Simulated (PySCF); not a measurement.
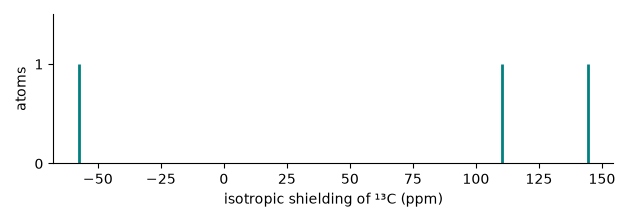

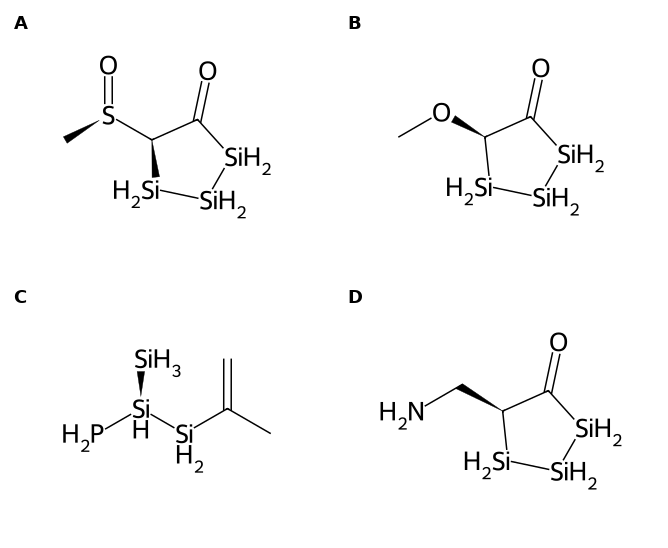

The sticks are computed shieldings of one of the molecules, for one fixed geometry (GFN2-xTB) with near-equal lines merged to their mean. Low shielding means a high chemical shift. Method: GIAO PBE0/pcSseg-1 NMR shielding, non-relativistic, gas phase (PySCF 2.14.0).

Which molecule gives this pattern?

Answer. A, `C[S@@](=O)[C@@H]1[SiH2][SiH2][SiH2]C1=O`. Its 3 C atoms give lines at −57.6, 110.3, 144.4 ppm.

The geometry is semi-empirical. Around P, Si such bond lengths and angles can be off by a tenth of an ångström or more and by several degrees, and values that hang on the shape move with them.

Time and hardware: 4 timed runs behind this (PBE0/pcSseg-1 NMR shielding; inputs of 18 to 20 atoms) took 37 to 57 s of wall time each, on one thread of Arm Neoverse V1. The hosts were shared with other jobs, which can slow a run.
